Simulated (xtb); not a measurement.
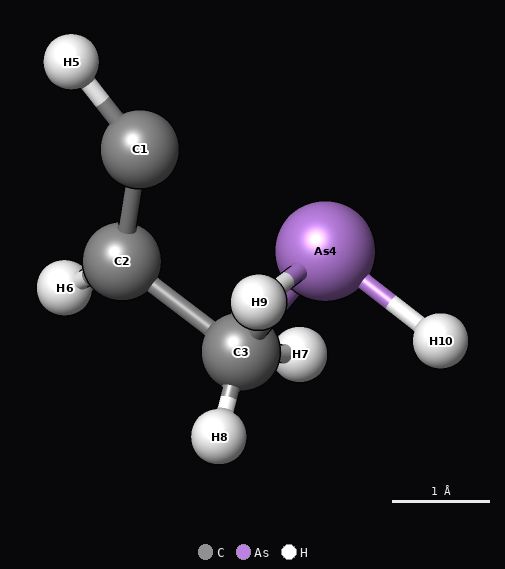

The input geometry (ball-and-stick view, seen at a tilt; atoms are numbered from 1 in the order of the input). Bond lengths as drawn: As–C 2.03 Å, As–H 1.31 to 1.54 Å, C–C 1.40 to 1.55 Å and C–H 0.95 to 1.16 Å.

Geometry relaxation of C$_{3}$H$_{6}$As (part 1 of 3)

System: C$_{3}$H$_{6}$As, multiplicity 2.
Method: GFN2-xTB (xtb 6.7.1 later snapshot).

## Log
```
* xtb version 6.7.1
   ID    Z sym.   atoms
    1    6 C      1-3
    2   33 As     4
    3    1 H      5-10

           -------------------------------------------------
          |                Calculation Setup                |
           -------------------------------------------------

          program call               : xtb input.xyz --uhf 1 -o normal
          coordinate file            : input.xyz
          omp threads                :                     1

           -------------------------------------------------
          |                 G F N 2 - x T B                 |
           -------------------------------------------------

      * Hamiltonian:
        H0-scaling (s, p, d)           1.850000    2.230000    2.230000
        zeta-weighting                 0.500000
      * Dispersion:
        s8                             2.700000
        a1                             0.520000
        a2                             5.000000
        s9                             5.000000
      * Repulsion:
        kExp                           1.500000    1.000000
        rExp                           1.000000
      * Coulomb:
        alpha                          2.000000
        third order                    shell-resolved
        anisotropic                    true
        a3                             3.000000
        a5                             4.000000
        cn-shift                       1.200000
        cn-exp                         4.000000
        max-rad                        5.000000

          ...................................................
          :                      SETUP                      :
          :.................................................:
          :  # basis functions                  28          :
          :  # atomic orbitals                  27          :
          :  # shells                           15          :
          :  # electrons                        23          :
          :  max. iterations                   250          :
          :  Hamiltonian                  GFN2-xTB          :
          :  restarted?                      false          :
          :  GBSA solvation                  false          :
          :  PC potential                    false          :
          :  electronic temp.          300.0000000     K    :
          :  accuracy                    1.0000000          :
          :  -> integral cutoff          0.2500000E+02      :
          :  -> integral neglect         0.1000000E-07      :
          :  -> SCF convergence          0.1000000E-05 Eh   :
          :  -> wf. convergence          0.1000000E-03 e    :
          :  Broyden damping             0.4000000          :
          :  net charge                          0          :
          :  unpaired electrons                  1          :
          ...................................................

 iter      E             dE          RMSdq      gap      omega  full diag
   1    -11.7818045 -0.117818E+02  0.721E+00    3.51       0.0  T
   2    -11.8155867 -0.337822E-01  0.601E+00    2.50       1.0  T
   3    -11.8389786 -0.233919E-01  0.292E+00    2.89       1.0  T
   4    -11.8345967  0.438186E-02  0.826E-01    2.87       1.0  T
   5    -11.8366560 -0.205926E-02  0.871E-01    2.79       1.0  T
   6    -11.8398771 -0.322111E-02  0.310E-01    2.85       1.0  T
   7    -11.8399966 -0.119486E-03  0.880E-02    2.86       1.0  T
   8    -11.8400062 -0.958800E-05  0.408E-02    2.87       1.0  T
   9    -11.8400071 -0.895058E-06  0.140E-02    2.87       2.3  T
  10    -11.8400072 -0.955575E-07  0.191E-03    2.87      16.5  T
  11    -11.8400072 -0.227628E-08  0.818E-04    2.87      38.7  T
  12    -11.8400072 -0.100704E-08  0.100E-04    2.87     315.0  T

   *** convergence criteria satisfied after 12 iterations ***

         #    Occupation            Energy/Eh            Energy/eV
      -------------------------------------------------------------
         1        2.0000           -0.6187827             -16.8379
       ...           ...                  ...                  ...
         6        2.0000           -0.4930869             -13.4176
         7        2.0000           -0.4570730             -12.4376
         8        2.0000           -0.4403118             -11.9815
         9        2.0000           -0.4179784             -11.3738
        10        2.0000           -0.3996516             -10.8751
        11        2.0000           -0.3926076             -10.6834
        12        1.0000           -0.3315511              -9.0220 (HOMO)
        13                         -0.2261861              -6.1548 (LUMO)
        14                         -0.1493843              -4.0650
        15                         -0.0624777              -1.7001
        16                          0.0132387               0.3602
        17                          0.0367392               0.9997
       ...                                ...                  ...
        27                          1.1818710              32.1603
      -------------------------------------------------------------
                  HL-Gap            0.1053650 Eh            2.8671 eV
             Fermi-level           -0.3204740 Eh           -8.7205 eV

 SCC (total)                   0 d,  0 h,  0 min,  0.004 sec
 SCC setup                      ...        0 min,  0.000 sec (  1.508%)
 Dispersion                     ...        0 min,  0.000 sec (  1.089%)
 classical contributions        ...        0 min,  0.000 sec (  0.185%)
 integral evaluation            ...        0 min,  0.001 sec ( 13.277%)
 iterations                     ...        0 min,  0.002 sec ( 57.591%)
 molecular gradient             ...        0 min,  0.001 sec ( 24.424%)
 printout                       ...        0 min,  0.000 sec (  1.673%)

         :::::::::::::::::::::::::::::::::::::::::::::::::::::
         ::                     SUMMARY                     ::
         :::::::::::::::::::::::::::::::::::::::::::::::::::::
         :: total energy             -11.651064754288 Eh    ::
         :: gradient norm              0.302648015472 Eh/a0 ::
         :: HOMO-LUMO gap              2.867128144425 eV    ::
         ::.................................................::
         :: SCC energy               -11.840003920672 Eh    ::
         :: -> isotropic ES            0.003779452549 Eh    ::
         :: -> anisotropic ES          0.002050298490 Eh    ::
         :: -> anisotropic XC          0.007659680627 Eh    ::
         :: -> dispersion             -0.005712938733 Eh    ::
         :: repulsion energy           0.188939166384 Eh    ::
         :: add. restraining           0.000000000000 Eh    ::
         :: total charge               0.000000000000 e     ::
         :::::::::::::::::::::::::::::::::::::::::::::::::::::

      -----------------------------------------------------------
     |                   =====================                   |
     |                        A N C O P T                        |
     |                   =====================                   |
     |               Approximate Normal Coordinate               |
     |                Rational Function Optimizer                |
      -----------------------------------------------------------

          ...................................................
          :                      SETUP                      :
          :.................................................:
          :   optimization level            normal          :
          :   max. optcycles                   200          :
          :   ANC micro-cycles                  20          :
          :   degrees of freedom                24          :
          :.................................................:
          :   RF solver                   davidson          :
          :   write xtbopt.log                true          :
          :   linear?                        false          :
          :   energy convergence         0.5000000E-05 Eh   :
          :   grad. convergence          0.1000000E-02 Eh/α :
          :   maximum RF displ.          1.0000000          :
          :   Hlow (freq-cutoff)         0.1000000E-01      :
          :   Hmax (freq-cutoff)         5.0000000          :
          :   S6 in model hess.         20.0000000          :
          ...................................................

generating ANC from exact Hessian ...
Using Lindh-Hessian (1995)
 Shifting diagonal of input Hessian by    7.1680688050585455E-003
 Lowest  eigenvalues of input Hessian
    0.000000    0.000000    0.000000    0.000000    0.000000    0.000000
    0.010000    0.012006    0.012663    0.019797    0.026696    0.027810
    0.040119    0.043362    0.055095    0.068240    0.089052    0.096726
 Highest eigenvalues
    0.670784    0.909327    1.007487    1.259281    1.497091    1.681462

........................................................................
.............................. CYCLE    1 ..............................
........................................................................

 iter      E             dE          RMSdq      gap      omega  full diag
   1    -11.8400072 -0.118400E+02  0.628E-05    2.87       0.0  T
   2    -11.8400072  0.323830E-11  0.531E-05    2.87     595.3  T
   3    -11.8400072 -0.121663E-10  0.187E-05    2.87    1691.6  T
     SCC iter.                  ...        0 min,  0.001 sec
     gradient                   ...        0 min,  0.001 sec
 * total energy  :   -11.6510648 Eh     change       -0.1731770E-10 Eh
   gradient norm :     0.3026480 Eh/α   predicted     0.0000000E+00 (-100.00%)
   displ. norm   :     0.3090892 α      lambda       -0.7650195E-01
   maximum displ.:     0.1508994 α      in ANC's #20, #23, #11, ...

........................................................................
.............................. CYCLE    2 ..............................
........................................................................

 iter      E             dE          RMSdq      gap      omega  full diag
   1    -11.8521951 -0.118522E+02  0.124E+00    3.38       0.0  T
   2    -11.8526258 -0.430683E-03  0.786E-01    3.30       1.0  T
   3    -11.8525294  0.964428E-04  0.430E-01    3.35       1.0  T
   4    -11.8525747 -0.452909E-04  0.204E-01    3.30       1.0  T
   5    -11.8527169 -0.142188E-03  0.101E-01    3.32       1.0  T
   6    -11.8527591 -0.422784E-04  0.329E-02    3.32       1.0  T
   7    -11.8527598 -0.611373E-06  0.116E-02    3.32       2.7  T
   8    -11.8527598 -0.530417E-07  0.645E-03    3.32       4.9  T
   9    -11.8527599 -0.468394E-07  0.182E-03    3.32      17.4  T
  10    -11.8527599 -0.266902E-08  0.310E-04    3.32     102.1  T
  11    -11.8527599 -0.100052E-09  0.114E-04    3.32     277.4  T
     SCC iter.                  ...        0 min,  0.002 sec
     gradient                   ...        0 min,  0.001 sec
 * total energy  :   -11.6974350 Eh     change       -0.4637024E-01 Eh
   gradient norm :     0.0800297 Eh/α   predicted    -0.4190535E-01 (  -9.63%)
   displ. norm   :     0.1923068 α      lambda       -0.9784225E-02
   maximum displ.:     0.0864211 α      in ANC's #12, #11, #20, ...

........................................................................
.............................. CYCLE    3 ..............................
........................................................................

 iter      E             dE          RMSdq      gap      omega  full diag
   1    -11.8640376 -0.118640E+02  0.579E-01    3.57       0.0  T
   2    -11.8641121 -0.745377E-04  0.361E-01    3.52       1.0  T
   3    -11.8640526  0.595256E-04  0.219E-01    3.56       1.0  T
   4    -11.8640912 -0.386002E-04  0.998E-02    3.53       1.0  T
   5    -11.8641550 -0.638279E-04  0.448E-02    3.54       1.0  T
   6    -11.8641586 -0.357271E-05  0.176E-02    3.54       1.8  T
   7    -11.8641587 -0.141345E-06  0.517E-03    3.54       6.1  T
   8    -11.8641588 -0.118452E-07  0.231E-03    3.54      13.7  T
   9    -11.8641588 -0.715881E-08  0.543E-04    3.54      58.2  T
  10    -11.8641588 -0.388397E-09  0.843E-05    3.54     375.2  T
     SCC iter.                  ...        0 min,  0.002 sec
     gradient                   ...        0 min,  0.001 sec
 * total energy  :   -11.7030501 Eh     change       -0.5615118E-02 Eh
   gradient norm :     0.0263780 Eh/α   predicted    -0.5073034E-02 (  -9.65%)
   displ. norm   :     0.1266520 α      lambda       -0.1380133E-02
   maximum displ.:     0.0540436 α      in ANC's #2, #6, #4, ...

........................................................................
.............................. CYCLE    4 ..............................
........................................................................
```

The xtb run behind this (10 atoms in its input) took 0.05 s of wall time on one thread of Arm Neoverse V1. Command: `xtb input.xyz --uhf 1 -o normal | tee xtb.out`. The host was shared, so the time is rough.
